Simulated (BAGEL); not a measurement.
**C3H3FO (SMILES FC1=CCO1): HF/3-21G (density fitting with qzvpp-jkfit)**

What is the vertical ionisation energy of C3H3FO at HF/3-21G (density fitting with qzvpp-jkfit)? 

The results are computed with BAGEL 1.2.2.

**1. Starting point**

C3H3FO has 8 atoms, charge 0, and is taken as a singlet. As SMILES, `FC1=CCO1`. The coordinates come from a GFN2-xTB relaxation.

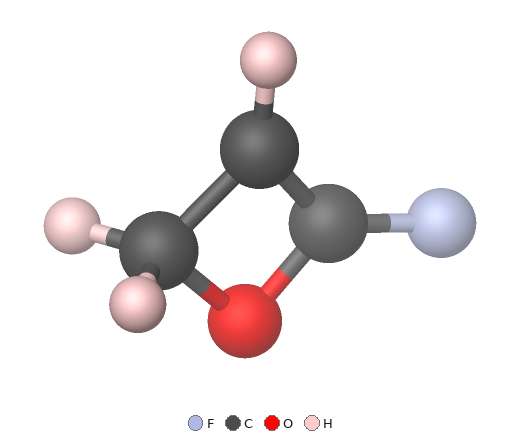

The structure, seen from a chosen angle (fluorine light blue, carbon dark grey, oxygen red, hydrogen pink).

**2. A single-point energy at HF/3-21G (density fitting with qzvpp-jkfit)**

The input, hf.json:

```json
{ "bagel": [

{
  "title": "molecule",
  "basis": "3-21g",
  "df_basis": "qzvpp-jkfit",
  "angstrom": "true",
  "geometry": [
    { "atom": "F", "xyz": [    0.186790,    2.109930,    1.066270 ] },
    { "atom": "C", "xyz": [    0.072480,    0.950080,    0.452740 ] },
    { "atom": "C", "xyz": [    0.326160,   -0.332520,    0.696100 ] },
    { "atom": "C", "xyz": [   -0.214160,   -0.584700,   -0.690040 ] },
    { "atom": "O", "xyz": [   -0.433550,    0.845360,   -0.808320 ] },
    { "atom": "H", "xyz": [    0.721600,   -0.931400,    1.482800 ] },
    { "atom": "H", "xyz": [    0.495560,   -0.929750,   -1.439100 ] },
    { "atom": "H", "xyz": [   -1.154890,   -1.127000,   -0.760450 ] }
  ]
},
{ "title": "hf" },
{ "title": "print", "file": "orbitals.molden", "orbitals": "true" }

]}
```

The run is started by

```
BAGEL_NUM_THREADS=1 BAGEL hf.json > hf.out
```

Standard output:

```text
* using 1 threads per process

  ===============================================================
  ===============================================================

  *** Geometry ***

  { "atom" : "F", "xyz" : [      0.352982,      3.987190,      2.014958 ] },
  { "atom" : "C", "xyz" : [      0.136967,      1.795391,      0.855555 ] },
  { "atom" : "C", "xyz" : [      0.616353,     -0.628372,      1.315438 ] },
  { "atom" : "C", "xyz" : [     -0.404704,     -1.104923,     -1.303987 ] },
  { "atom" : "O", "xyz" : [     -0.819291,      1.597499,     -1.527503 ] },
  { "atom" : "H", "xyz" : [      1.363626,     -1.760091,      2.802086 ] },
  { "atom" : "H", "xyz" : [      0.936473,     -1.756973,     -2.719505 ] },
  { "atom" : "H", "xyz" : [     -2.182426,     -2.129721,     -1.437042 ] },

  Number of auxiliary basis functions:      433

  Since a DF basis is specified, we compute 2- and 3-index integrals:
    o Being stored without compression. Storage requirement is 0.009 GB

  Number of basis functions:       51
  Number of electrons      :       38

    * METHOD: MOLECULE                             0.22

  *** RHF ***

  === Nuclear Repulsion ===
   170.3464231699

      * DIIS with orbital gradients will be used.

  === RHF iteration (3-21g) ===
      0       -287.83143404          0.02420978           0.04
      1       -287.92559993          0.01364385           0.04
      2       -287.95475365          0.00187406           0.04
      3       -287.95591053          0.00044596           0.04
      4       -287.95599035          0.00022805           0.04
      5       -287.95601105          0.00005830           0.04
      6       -287.95601344          0.00002920           0.04
      7       -287.95601384          0.00001002           0.05
      8       -287.95601390          0.00000377           0.04
      9       -287.95601391          0.00000181           0.04
     10       -287.95601391          0.00000065           0.04
     11       -287.95601391          0.00000023           0.04
     12       -287.95601391          0.00000007           0.04
     13       -287.95601391          0.00000003           0.04
     14       -287.95601391          0.00000001           0.05
    * SCF iteration converged.

    * Permanent dipole moment:
           (   -0.174886,     1.051204,    -0.120490) a.u.

    * METHOD: HF                                   0.76

    * METHOD: PRINT                                0.01

  ===============================================================
```

Run time: 1.2 s. Hardware: 1 thread of Arm Neoverse N1, shared host.

**3. The doublet cation, same level**

The input, calc.json:

```json
{ "bagel": [

{
  "title": "molecule",
  "basis": "3-21g",
  "df_basis": "qzvpp-jkfit",
  "angstrom": true,
  "geometry": [
    { "atom": "F", "xyz": [    0.186790,    2.109930,    1.066270 ] },
    { "atom": "C", "xyz": [    0.072480,    0.950080,    0.452740 ] },
    { "atom": "C", "xyz": [    0.326160,   -0.332520,    0.696100 ] },
    { "atom": "C", "xyz": [   -0.214160,   -0.584700,   -0.690040 ] },
    { "atom": "O", "xyz": [   -0.433550,    0.845360,   -0.808320 ] },
    { "atom": "H", "xyz": [    0.721600,   -0.931400,    1.482800 ] },
    { "atom": "H", "xyz": [    0.495560,   -0.929750,   -1.439100 ] },
    { "atom": "H", "xyz": [   -1.154890,   -1.127000,   -0.760450 ] }
  ]
},
{
  "title": "uhf",
  "charge": 1,
  "nopen": 1
},
{
  "title": "print",
  "file": "orbitals.molden",
  "orbitals": true
}

]}
```

The run is started by

```
BAGEL_NUM_THREADS=1 BAGEL calc.json > calc.out
```

Standard output:

```text
* using 1 threads per process

  ===============================================================
  ===============================================================

  *** Geometry ***

  { "atom" : "F", "xyz" : [      0.352982,      3.987190,      2.014958 ] },
  { "atom" : "C", "xyz" : [      0.136967,      1.795391,      0.855555 ] },
  { "atom" : "C", "xyz" : [      0.616353,     -0.628372,      1.315438 ] },
  { "atom" : "C", "xyz" : [     -0.404704,     -1.104923,     -1.303987 ] },
  { "atom" : "O", "xyz" : [     -0.819291,      1.597499,     -1.527503 ] },
  { "atom" : "H", "xyz" : [      1.363626,     -1.760091,      2.802086 ] },
  { "atom" : "H", "xyz" : [      0.936473,     -1.756973,     -2.719505 ] },
  { "atom" : "H", "xyz" : [     -2.182426,     -2.129721,     -1.437042 ] },

  Number of auxiliary basis functions:      433

  Since a DF basis is specified, we compute 2- and 3-index integrals:
    o Being stored without compression. Storage requirement is 0.009 GB

  Number of basis functions:       51
  Number of electrons      :       38

    * METHOD: MOLECULE                             0.22

  *** Open-shell HF ***

  === Nuclear Repulsion ===
   170.3464231699

      * DIIS with orbital gradients will be used.

  === UHF iteration (3-21g) ===
      0       -287.46370687          0.05272966           0.08
      1       -287.57977769          0.03647813           0.08
      2       -287.61083924          0.02498173           0.08
      3       -287.63629079          0.00207363           0.08
      4       -287.63697837          0.00095506           0.08
      5       -287.63728329          0.00059974           0.08
      6       -287.63745533          0.00043409           0.08
      7       -287.63762552          0.00037448           0.08
      8       -287.63782674          0.00024875           0.07
      9       -287.63794262          0.00020483           0.08
     10       -287.63801158          0.00010482           0.08
     11       -287.63802196          0.00005365           0.08
     12       -287.63802524          0.00002966           0.08
     13       -287.63802605          0.00001181           0.08
     14       -287.63802615          0.00000378           0.08
     15       -287.63802616          0.00000240           0.08
     16       -287.63802618          0.00000178           0.08
     17       -287.63802619          0.00000110           0.08
     18       -287.63802619          0.00000088           0.08
     19       -287.63802619          0.00000044           0.08
     20       -287.63802619          0.00000019           0.08
     21       -287.63802619          0.00000006           0.08
     22       -287.63802619          0.00000003           0.08
     23       -287.63802619          0.00000002           0.08
     24       -287.63802619          0.00000001           0.08
     25       -287.63802619          0.00000001           0.08
    * SCF iteration converged.

    * S^2 (UHF) is 0.7798

    * Permanent dipole moment:
           (   -0.337009,     1.887680,    -0.271858) a.u.

    * METHOD: UHF                                  2.12

    * METHOD: PRINT                                0.01

  ===============================================================
```

Run time: 2.5 s. Hardware: 1 thread of Arm Neoverse N1, shared host.

**4. Results**

At HF/3-21G (density fitting with qzvpp-jkfit):

```
                                          quantity          value
                      singlet C3H3FO: total energy  -287.95601 Eh
                     singlet C3H3FO: dipole moment         2.73 D
                       singlet C3H3FO: HOMO energy       -9.80 eV
                       singlet C3H3FO: LUMO energy        5.11 eV
                     singlet C3H3FO: HOMO–LUMO gap       14.91 eV
                      doublet cation: total energy  -287.63803 Eh
                              doublet cation: ⟨S²⟩          0.780
vertical ionisation energy (to the doublet cation)       8.653 eV
```

The vertical ionisation energy comes to 8.65 eV (200 kcal/mol). The negative HOMO energy of the first species, 9.80 eV, lies 1.15 eV above that difference.
